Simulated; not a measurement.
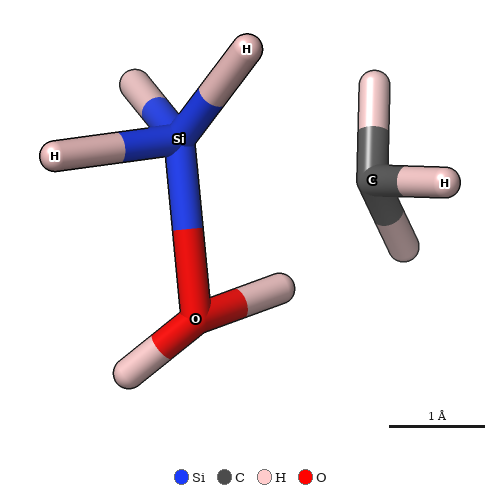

Figure 1. The structure as given in the input (stick view, seen at a tilt).

**Molecular dynamics, with input and output: CH₈OSi (part 1 of 3)**

System: CH₈OSi.
Method: RKS B3LYP-D4/def2-SVP.

It belongs to a series of runs on one base structure; here: dynamics from the highest image of the converged band.

### Input file
```yaml
crystal:
  periodic: [false, false, false]
  atoms:
    - { symbol: Si, position_ang: [-0.204096, 0.063164, -0.019167] }
    - { symbol: C, position_ang: [-0.066141, -0.159303, 2.223895] }
    - { symbol: H, position_ang: [-0.755826, -0.605714, 2.971344] }
    - { symbol: H, position_ang: [0.744394, -0.895727, 2.117961] }
    - { symbol: H, position_ang: [0.356645, 0.754881, 2.672186] }
    - { symbol: H, position_ang: [1.108545, 0.767606, 0.077812] }
    - { symbol: H, position_ang: [-0.66706, 0.511642, -1.391061] }
    - { symbol: H, position_ang: [-0.129917, -1.416469, -0.188495] }
    - { symbol: O, position_ang: [-1.857822, 0.695736, 0.670882] }
    - { symbol: H, position_ang: [-2.704275, 0.399407, 0.292403] }
    - { symbol: H, position_ang: [-1.388946, 0.236776, 1.564541] }
basis:
  gaussian: { orbitals: def2-SVP }
hamiltonian:
  xc: b3lyp
  dispersion: d4
md:
  timestep: 0.5
  n_steps: 200
  ensemble: nve
  temperature: 100.0
  initial_velocities: maxwell_boltzmann
  seed: 5751
```

Launched with:
```bash
dft run input.yaml --threads 2 --pin off --max-ram 3072MiB --backend cpu --events-out ev --progress --plain --runs-dir out
```

### What the program printed
```
Engine: dft, x86_64-unknown-linux-gnu
Functional definition: B3LYP
  parameter a0 = 0.2
  parameter ax = 0.72
  parameter ac = 0.81
  exchange = (1 - a0 - ax)*slater_x + ax*b88_x + a0*exact_x
  correlation = (1 - ac)*vwn_rpa_c + ac*lyp_c
918 factors; integrals over basis functions are off by at most 6.2e-4 eV
mean field evaluation 1: about -11078.7888 eV, gradient 5.7e1 eV
mean field evaluation 2: about -11072.4745 eV, gradient 7.6e1 eV
mean field evaluation 4: about -11085.7884 eV, gradient 4.5e0 eV
mean field evaluation 8: about -11085.8342 eV, gradient 1.3e-2 eV
mean field -11085.83424285 eV, -407.3968941764 hartree, gradient 2.3e-5 eV, S^2 0.000000; 0 other end points of the search recorded, 0 dependent functions left out
the calculation of the forces begins
reference -11085.83448295 eV, -407.3969030000 hartree; 18, 18 occupied and 68, 68 virtual orbitals, 918 factors
md step     0: t =     0.00 fs  T =   100.0 K  F+E_penalty+E_count = -11086.10399444 eV  E_kin = 0.116334 eV  conserved = -11085.98766044 eV  (23 SCF iters)
these checks for a lower state are left out or cut short: starts, cluster_reference, orbital_swaps, neighbouring_geometries, increment
918 factors; integrals over basis functions are off by at most 6.2e-4 eV
mean field evaluation 16: about -11085.8321 eV, gradient 5.1e-1 eV
mean field -11085.83292812 eV, -407.3968458611 hartree, gradient 2.6e-5 eV, S^2 0.000000; 0 other end points of the search recorded, 0 dependent functions left out
the calculation of the forces begins
reference -11085.83316824 eV, -407.3968546852 hartree; 18, 18 occupied and 68, 68 virtual orbitals, 918 factors
md step     1: t =     0.50 fs  T =    98.9 K  F+E_penalty+E_count = -11086.10266473 eV  E_kin = 0.115017 eV  conserved = -11085.98764733 eV  (22 SCF iters)
[... from here on the SCF iterations and repeated set-up lines of each step are left out, up to the last step ...]
md step     2: t =     1.00 fs  T =    95.6 K  F+E_penalty+E_count = -11086.09880683 eV  E_kin = 0.111199 eV  conserved = -11085.98760791 eV  (22 SCF iters)
md step     3: t =     1.50 fs  T =    90.7 K  F+E_penalty+E_count = -11086.09304019 eV  E_kin = 0.105487 eV  conserved = -11085.98755302 eV  (22 SCF iters)
md step     4: t =     2.00 fs  T =    84.9 K  F+E_penalty+E_count = -11086.08623449 eV  E_kin = 0.098739 eV  conserved = -11085.98749519 eV  (22 SCF iters)
md step     5: t =     2.50 fs  T =    79.0 K  F+E_penalty+E_count = -11086.07930754 eV  E_kin = 0.091860 eV  conserved = -11085.98744707 eV  (22 SCF iters)
md step     6: t =     3.00 fs  T =    73.6 K  F+E_penalty+E_count = -11086.07302931 eV  E_kin = 0.085613 eV  conserved = -11085.98741626 eV  (22 SCF iters)
md step     7: t =     3.50 fs  T =    69.2 K  F+E_penalty+E_count = -11086.06788959 eV  E_kin = 0.080483 eV  conserved = -11085.98740645 eV  (22 SCF iters)
md step     8: t =     4.00 fs  T =    65.9 K  F+E_penalty+E_count = -11086.06404722 eV  E_kin = 0.076632 eV  conserved = -11085.98741486 eV  (22 SCF iters)
md step     9: t =     4.50 fs  T =    63.6 K  F+E_penalty+E_count = -11086.06137255 eV  E_kin = 0.073938 eV  conserved = -11085.98743473 eV  (22 SCF iters)
md step    10: t =     5.00 fs  T =    62.0 K  F+E_penalty+E_count = -11086.05955584 eV  E_kin = 0.072098 eV  conserved = -11085.98745748 eV  (22 SCF iters)
md step    11: t =     5.50 fs  T =    60.8 K  F+E_penalty+E_count = -11086.05824224 eV  E_kin = 0.070767 eV  conserved = -11085.98747555 eV  (22 SCF iters)
md step    12: t =     6.00 fs  T =    59.9 K  F+E_penalty+E_count = -11086.05714664 eV  E_kin = 0.069662 eV  conserved = -11085.98748473 eV  (22 SCF iters)
md step    13: t =     6.50 fs  T =    59.0 K  F+E_penalty+E_count = -11086.05611464 eV  E_kin = 0.068628 eV  conserved = -11085.98748637 eV  (22 SCF iters)
md step    14: t =     7.00 fs  T =    58.1 K  F+E_penalty+E_count = -11086.05511366 eV  E_kin = 0.067630 eV  conserved = -11085.98748400 eV  (22 SCF iters)
md step    15: t =     7.50 fs  T =    57.3 K  F+E_penalty+E_count = -11086.05417856 eV  E_kin = 0.066697 eV  conserved = -11085.98748114 eV  (22 SCF iters)
md step    16: t =     8.00 fs  T =    56.6 K  F+E_penalty+E_count = -11086.05334695 eV  E_kin = 0.065866 eV  conserved = -11085.98748099 eV  (22 SCF iters)
md step    17: t =     8.50 fs  T =    56.0 K  F+E_penalty+E_count = -11086.05261564 eV  E_kin = 0.065132 eV  conserved = -11085.98748337 eV  (22 SCF iters)
md step    18: t =     9.00 fs  T =    55.4 K  F+E_penalty+E_count = -11086.05194469 eV  E_kin = 0.064459 eV  conserved = -11085.98748545 eV  (22 SCF iters)
md step    19: t =     9.50 fs  T =    54.9 K  F+E_penalty+E_count = -11086.05130128 eV  E_kin = 0.063818 eV  conserved = -11085.98748303 eV  (22 SCF iters)
md step    20: t =    10.00 fs  T =    54.4 K  F+E_penalty+E_count = -11086.05072003 eV  E_kin = 0.063246 eV  conserved = -11085.98747401 eV  (24 SCF iters)
md step    21: t =    10.50 fs  T =    54.1 K  F+E_penalty+E_count = -11086.05034199 eV  E_kin = 0.062884 eV  conserved = -11085.98745841 eV  (22 SCF iters)
md step    22: t =    11.00 fs  T =    54.1 K  F+E_penalty+E_count = -11086.05041247 eV  E_kin = 0.062973 eV  conserved = -11085.98743912 eV  (22 SCF iters)
md step    23: t =    11.50 fs  T =    54.9 K  F+E_penalty+E_count = -11086.05123134 eV  E_kin = 0.063810 eV  conserved = -11085.98742171 eV  (22 SCF iters)
md step    24: t =    12.00 fs  T =    56.4 K  F+E_penalty+E_count = -11086.05306968 eV  E_kin = 0.065658 eV  conserved = -11085.98741163 eV  (22 SCF iters)
md step    25: t =    12.50 fs  T =    59.0 K  F+E_penalty+E_count = -11086.05608414 eV  E_kin = 0.068671 eV  conserved = -11085.98741292 eV  (23 SCF iters)
md step    26: t =    13.00 fs  T =    62.6 K  F+E_penalty+E_count = -11086.06025464 eV  E_kin = 0.072828 eV  conserved = -11085.98742692 eV  (25 SCF iters)
md step    27: t =    13.50 fs  T =    67.0 K  F+E_penalty+E_count = -11086.06536380 eV  E_kin = 0.077912 eV  conserved = -11085.98745204 eV  (25 SCF iters)
md step    28: t =    14.00 fs  T =    71.8 K  F+E_penalty+E_count = -11086.07102119 eV  E_kin = 0.083536 eV  conserved = -11085.98748471 eV  (25 SCF iters)
md step    29: t =    14.50 fs  T =    76.7 K  F+E_penalty+E_count = -11086.07672278 eV  E_kin = 0.089203 eV  conserved = -11085.98751938 eV  (25 SCF iters)
md step    30: t =    15.00 fs  T =    81.1 K  F+E_penalty+E_count = -11086.08193595 eV  E_kin = 0.094386 eV  conserved = -11085.98755036 eV  (24 SCF iters)
md step    31: t =    15.50 fs  T =    84.8 K  F+E_penalty+E_count = -11086.08619397 eV  E_kin = 0.098623 eV  conserved = -11085.98757074 eV  (24 SCF iters)
md step    32: t =    16.00 fs  T =    87.4 K  F+E_penalty+E_count = -11086.08919616 eV  E_kin = 0.101621 eV  conserved = -11085.98757518 eV  (24 SCF iters)
md step    33: t =    16.50 fs  T =    88.8 K  F+E_penalty+E_count = -11086.09089200 eV  E_kin = 0.103331 eV  conserved = -11085.98756073 eV  (24 SCF iters)
md step    34: t =    17.00 fs  T =    89.4 K  F+E_penalty+E_count = -11086.09152682 eV  E_kin = 0.103999 eV  conserved = -11085.98752830 eV  (24 SCF iters)
md step    35: t =    17.50 fs  T =    89.5 K  F+E_penalty+E_count = -11086.09162092 eV  E_kin = 0.104137 eV  conserved = -11085.98748405 eV  (25 SCF iters)
md step    36: t =    18.00 fs  T =    89.8 K  F+E_penalty+E_count = -11086.09186829 eV  E_kin = 0.104429 eV  conserved = -11085.98743965 eV  (25 SCF iters)
md step    37: t =    18.50 fs  T =    90.7 K  F+E_penalty+E_count = -11086.09296843 eV  E_kin = 0.105562 eV  conserved = -11085.98740601 eV  (25 SCF iters)
md step    38: t =    19.00 fs  T =    92.9 K  F+E_penalty+E_count = -11086.09545420 eV  E_kin = 0.108063 eV  conserved = -11085.98739138 eV  (25 SCF iters)
md step    39: t =    19.50 fs  T =    96.4 K  F+E_penalty+E_count = -11086.09957124 eV  E_kin = 0.112175 eV  conserved = -11085.98739601 eV  (25 SCF iters)
md step    40: t =    20.00 fs  T =   101.3 K  F+E_penalty+E_count = -11086.10526282 eV  E_kin = 0.117848 eV  conserved = -11085.98741488 eV  (24 SCF iters)
md step    41: t =    20.50 fs  T =   107.3 K  F+E_penalty+E_count = -11086.11225069 eV  E_kin = 0.124812 eV  conserved = -11085.98743895 eV  (25 SCF iters)
md step    42: t =    21.00 fs  T =   114.1 K  F+E_penalty+E_count = -11086.12017558 eV  E_kin = 0.132717 eV  conserved = -11085.98745857 eV  (25 SCF iters)
md step    43: t =    21.50 fs  T =   121.4 K  F+E_penalty+E_count = -11086.12873938 eV  E_kin = 0.141270 eV  conserved = -11085.98746910 eV  (25 SCF iters)
md step    44: t =    22.00 fs  T =   129.2 K  F+E_penalty+E_count = -11086.13778986 eV  E_kin = 0.150321 eV  conserved = -11085.98746933 eV  (25 SCF iters)
md step    45: t =    22.50 fs  T =   137.4 K  F+E_penalty+E_count = -11086.14733418 eV  E_kin = 0.159871 eV  conserved = -11085.98746309 eV  (24 SCF iters)
md step    46: t =    23.00 fs  T =   146.1 K  F+E_penalty+E_count = -11086.15747880 eV  E_kin = 0.170022 eV  conserved = -11085.98745681 eV  (24 SCF iters)
md step    47: t =    23.50 fs  T =   155.5 K  F+E_penalty+E_count = -11086.16832995 eV  E_kin = 0.180873 eV  conserved = -11085.98745713 eV  (24 SCF iters)
md step    48: t =    24.00 fs  T =   165.4 K  F+E_penalty+E_count = -11086.17989758 eV  E_kin = 0.192432 eV  conserved = -11085.98746599 eV  (24 SCF iters)
md step    49: t =    24.50 fs  T =   175.9 K  F+E_penalty+E_count = -11086.19205833 eV  E_kin = 0.204578 eV  conserved = -11085.98748047 eV  (24 SCF iters)
md step    50: t =    25.00 fs  T =   186.6 K  F+E_penalty+E_count = -11086.20460414 eV  E_kin = 0.217112 eV  conserved = -11085.98749214 eV  (24 SCF iters)
md step    51: t =    25.50 fs  T =   197.6 K  F+E_penalty+E_count = -11086.21737535 eV  E_kin = 0.229885 eV  conserved = -11085.98749042 eV  (24 SCF iters)
md step    52: t =    26.00 fs  T =   208.8 K  F+E_penalty+E_count = -11086.23042223 eV  E_kin = 0.242954 eV  conserved = -11085.98746843 eV  (24 SCF iters)
md step    53: t =    26.50 fs  T =   220.6 K  F+E_penalty+E_count = -11086.24410407 eV  E_kin = 0.256675 eV  conserved = -11085.98742944 eV  (24 SCF iters)
md step    54: t =    27.00 fs  T =   233.5 K  F+E_penalty+E_count = -11086.25904266 eV  E_kin = 0.271657 eV  conserved = -11085.98738591 eV  (24 SCF iters)
md step    55: t =    27.50 fs  T =   248.1 K  F+E_penalty+E_count = -11086.27592821 eV  E_kin = 0.288573 eV  conserved = -11085.98735477 eV  (24 SCF iters)
md step    56: t =    28.00 fs  T =   264.7 K  F+E_penalty+E_count = -11086.29526164 eV  E_kin = 0.307913 eV  conserved = -11085.98734825 eV  (24 SCF iters, 3 dispersion substeps)
md step    57: t =    28.50 fs  T =   283.5 K  F+E_penalty+E_count = -11086.31717184 eV  E_kin = 0.329805 eV  conserved = -11085.98736703 eV  (23 SCF iters, 3 dispersion substeps)
md step    58: t =    29.00 fs  T =   304.3 K  F+E_penalty+E_count = -11086.34140022 eV  E_kin = 0.353998 eV  conserved = -11085.98740181 eV  (24 SCF iters, 3 dispersion substeps)
md step    59: t =    29.50 fs  T =   326.6 K  F+E_penalty+E_count = -11086.36743955 eV  E_kin = 0.380000 eV  conserved = -11085.98743966 eV  (24 SCF iters, 3 dispersion substeps)
md step    60: t =    30.00 fs  T =   350.1 K  F+E_penalty+E_count = -11086.39473083 eV  E_kin = 0.407260 eV  conserved = -11085.98747098 eV  (24 SCF iters, 3 dispersion substeps)
md step    61: t =    30.50 fs  T =   374.2 K  F+E_penalty+E_count = -11086.42281394 eV  E_kin = 0.435322 eV  conserved = -11085.98749227 eV  (24 SCF iters, 3 dispersion substeps)
md step    62: t =    31.00 fs  T =   398.7 K  F+E_penalty+E_count = -11086.45138343 eV  E_kin = 0.463878 eV  conserved = -11085.98750553 eV  (24 SCF iters, 3 dispersion substeps)
md step    63: t =    31.50 fs  T =   423.6 K  F+E_penalty+E_count = -11086.48025865 eV  E_kin = 0.492743 eV  conserved = -11085.98751566 eV  (24 SCF iters, 3 dispersion substeps)
md step    64: t =    32.00 fs  T =   448.5 K  F+E_penalty+E_count = -11086.50930885 eV  E_kin = 0.521781 eV  conserved = -11085.98752739 eV  (24 SCF iters, 3 dispersion substeps)
md step    65: t =    32.50 fs  T =   473.5 K  F+E_penalty+E_count = -11086.53837882 eV  E_kin = 0.550836 eV  conserved = -11085.98754288 eV  (23 SCF iters, 3 dispersion substeps)
md step    66: t =    33.00 fs  T =   498.3 K  F+E_penalty+E_count = -11086.56725398 eV  E_kin = 0.579694 eV  conserved = -11085.98755981 eV  (24 SCF iters, 3 dispersion substeps)
md step    67: t =    33.50 fs  T =   522.7 K  F+E_penalty+E_count = -11086.59569448 eV  E_kin = 0.608123 eV  conserved = -11085.98757184 eV  (24 SCF iters, 3 dispersion substeps)
md step    68: t =    34.00 fs  T =   546.7 K  F+E_penalty+E_count = -11086.62354112 eV  E_kin = 0.635972 eV  conserved = -11085.98756890 eV  (24 SCF iters, 3 dispersion substeps)
md step    69: t =    34.50 fs  T =   570.2 K  F+E_penalty+E_count = -11086.65086536 eV  E_kin = 0.663320 eV  conserved = -11085.98754519 eV  (24 SCF iters, 3 dispersion substeps)
md step    70: t =    35.00 fs  T =   593.6 K  F+E_penalty+E_count = -11086.67806863 eV  E_kin = 0.690566 eV  conserved = -11085.98750243 eV  (24 SCF iters, 3 dispersion substeps)
md step    71: t =    35.50 fs  T =   617.5 K  F+E_penalty+E_count = -11086.70584190 eV  E_kin = 0.718386 eV  conserved = -11085.98745569 eV  (24 SCF iters, 3 dispersion substeps)
md step    72: t =    36.00 fs  T =   642.5 K  F+E_penalty+E_count = -11086.73492824 eV  E_kin = 0.747500 eV  conserved = -11085.98742870 eV  (24 SCF iters, 3 dispersion substeps)
md step    73: t =    36.50 fs  T =   669.0 K  F+E_penalty+E_count = -11086.76576363 eV  E_kin = 0.778323 eV  conserved = -11085.98744095 eV  (24 SCF iters, 3 dispersion substeps)
md step    74: t =    37.00 fs  T =   696.9 K  F+E_penalty+E_count = -11086.79818483 eV  E_kin = 0.810690 eV  conserved = -11085.98749473 eV  (24 SCF iters, 3 dispersion substeps)
md step    75: t =    37.50 fs  T =   725.3 K  F+E_penalty+E_count = -11086.83139620 eV  E_kin = 0.843824 eV  conserved = -11085.98757249 eV  (24 SCF iters, 3 dispersion substeps)
md step    76: t =    38.00 fs  T =   753.5 K  F+E_penalty+E_count = -11086.86424207 eV  E_kin = 0.876597 eV  conserved = -11085.98764555 eV  (24 SCF iters, 3 dispersion substeps)
md step    77: t =    38.50 fs  T =   780.5 K  F+E_penalty+E_count = -11086.89564426 eV  E_kin = 0.907954 eV  conserved = -11085.98769028 eV  (24 SCF iters, 3 dispersion substeps)
md step    78: t =    39.00 fs  T =   805.7 K  F+E_penalty+E_count = -11086.92496641 eV  E_kin = 0.937267 eV  conserved = -11085.98769934 eV  (24 SCF iters, 3 dispersion substeps)
md step    79: t =    39.50 fs  T =   829.0 K  F+E_penalty+E_count = -11086.95213081 eV  E_kin = 0.964448 eV  conserved = -11085.98768318 eV  (24 SCF iters, 3 dispersion substeps)
md step    80: t =    40.00 fs  T =   850.8 K  F+E_penalty+E_count = -11086.97746290 eV  E_kin = 0.989802 eV  conserved = -11085.98766112 eV  (24 SCF iters, 3 dispersion substeps)
md step    81: t =    40.50 fs  T =   871.4 K  F+E_penalty+E_count = -11087.00137864 eV  E_kin = 1.013725 eV  conserved = -11085.98765402 eV  (24 SCF iters, 3 dispersion substeps)
md step    82: t =    41.00 fs  T =   890.9 K  F+E_penalty+E_count = -11087.02406626 eV  E_kin = 1.036393 eV  conserved = -11085.98767277 eV  (24 SCF iters, 3 dispersion substeps)
md step    83: t =    41.50 fs  T =   909.1 K  F+E_penalty+E_count = -11087.04530948 eV  E_kin = 1.057594 eV  conserved = -11085.98771551 eV  (24 SCF iters, 3 dispersion substeps)
md step    84: t =    42.00 fs  T =   925.6 K  F+E_penalty+E_count = -11087.06451378 eV  E_kin = 1.076746 eV  conserved = -11085.98776792 eV  (24 SCF iters, 3 dispersion substeps)
md step    85: t =    42.50 fs  T =   939.6 K  F+E_penalty+E_count = -11087.08092586 eV  E_kin = 1.093116 eV  conserved = -11085.98780978 eV  (24 SCF iters, 3 dispersion substeps)
md step    86: t =    43.00 fs  T =   950.8 K  F+E_penalty+E_count = -11087.09395617 eV  E_kin = 1.106134 eV  conserved = -11085.98782210 eV  (24 SCF iters, 3 dispersion substeps)
md step    87: t =    43.50 fs  T =   959.0 K  F+E_penalty+E_count = -11087.10347412 eV  E_kin = 1.115678 eV  conserved = -11085.98779649 eV  (24 SCF iters, 3 dispersion substeps)
md step    88: t =    44.00 fs  T =   964.6 K  F+E_penalty+E_count = -11087.10993309 eV  E_kin = 1.122191 eV  conserved = -11085.98774190 eV  (24 SCF iters, 3 dispersion substeps)
md step    89: t =    44.50 fs  T =   968.4 K  F+E_penalty+E_count = -11087.11423570 eV  E_kin = 1.126554 eV  conserved = -11085.98768172 eV  (24 SCF iters, 3 dispersion substeps)
md step    90: t =    45.00 fs  T =   971.1 K  F+E_penalty+E_count = -11087.11737727 eV  E_kin = 1.129734 eV  conserved = -11085.98764356 eV  (24 SCF iters, 3 dispersion substeps)
md step    91: t =    45.50 fs  T =   973.4 K  F+E_penalty+E_count = -11087.12003288 eV  E_kin = 1.132389 eV  conserved = -11085.98764384 eV  (24 SCF iters, 3 dispersion substeps)
md step    92: t =    46.00 fs  T =   975.3 K  F+E_penalty+E_count = -11087.12231250 eV  E_kin = 1.134634 eV  conserved = -11085.98767808 eV  (24 SCF iters, 3 dispersion substeps)
md step    93: t =    46.50 fs  T =   976.6 K  F+E_penalty+E_count = -11087.12382198 eV  E_kin = 1.136097 eV  conserved = -11085.98772467 eV  (23 SCF iters, 3 dispersion substeps)
md step    94: t =    47.00 fs  T =   976.7 K  F+E_penalty+E_count = -11087.12398495 eV  E_kin = 1.136228 eV  conserved = -11085.98775693 eV  (23 SCF iters, 3 dispersion substeps)
md step    95: t =    47.50 fs  T =   975.4 K  F+E_penalty+E_count = -11087.12244412 eV  E_kin = 1.134688 eV  conserved = -11085.98775624 eV  (22 SCF iters, 3 dispersion substeps)
md step    96: t =    48.00 fs  T =   972.7 K  F+E_penalty+E_count = -11087.11934633 eV  E_kin = 1.131628 eV  conserved = -11085.98771872 eV  (23 SCF iters, 3 dispersion substeps)
md step    97: t =    48.50 fs  T =   969.4 K  F+E_penalty+E_count = -11087.11540756 eV  E_kin = 1.127757 eV  conserved = -11085.98765062 eV  (23 SCF iters, 3 dispersion substeps)
md step    98: t =    49.00 fs  T =   966.4 K  F+E_penalty+E_count = -11087.11178636 eV  E_kin = 1.124217 eV  conserved = -11085.98756967 eV  (24 SCF iters, 3 dispersion substeps)
md step    99: t =    49.50 fs  T =   964.8 K  F+E_penalty+E_count = -11087.10982540 eV  E_kin = 1.122333 eV  conserved = -11085.98749265 eV  (24 SCF iters, 3 dispersion substeps)
md step   100: t =    50.00 fs  T =   965.6 K  F+E_penalty+E_count = -11087.11078059 eV  E_kin = 1.123347 eV  conserved = -11085.98743330 eV  (24 SCF iters, 3 dispersion substeps)
md step   101: t =    50.50 fs  T =   969.8 K  F+E_penalty+E_count = -11087.11560658 eV  E_kin = 1.128210 eV  conserved = -11085.98739685 eV  (24 SCF iters, 3 dispersion substeps)
md step   102: t =    51.00 fs  T =   977.8 K  F+E_penalty+E_count = -11087.12486560 eV  E_kin = 1.137484 eV  conserved = -11085.98738169 eV  (25 SCF iters, 3 dispersion substeps)
md step   103: t =    51.50 fs  T =   989.7 K  F+E_penalty+E_count = -11087.13877025 eV  E_kin = 1.151392 eV  conserved = -11085.98737815 eV  (24 SCF iters, 3 dispersion substeps)
md step   104: t =    52.00 fs  T =  1005.7 K  F+E_penalty+E_count = -11087.15733925 eV  E_kin = 1.169964 eV  conserved = -11085.98737542 eV  (24 SCF iters, 3 dispersion substeps)
md step   105: t =    52.50 fs  T =  1025.7 K  F+E_penalty+E_count = -11087.18056953 eV  E_kin = 1.193200 eV  conserved = -11085.98736919 eV  (24 SCF iters, 3 dispersion substeps)
md step   106: t =    53.00 fs  T =  1049.7 K  F+E_penalty+E_count = -11087.20850483 eV  E_kin = 1.221138 eV  conserved = -11085.98736669 eV  (24 SCF iters, 3 dispersion substeps)
md step   107: t =    53.50 fs  T =  1077.7 K  F+E_penalty+E_count = -11087.24112448 eV  E_kin = 1.253739 eV  conserved = -11085.98738542 eV  (24 SCF iters, 3 dispersion substeps)
```

Time and hardware: the B3LYP-D4/def2-SVP dynamics run behind this (11 atoms in its input) needed 4 min on 2 threads of AMD EPYC 7B13 (Zen 3), with a peak memory of 0.17 GiB. The host was shared, so the time is rough. The program was a development build.
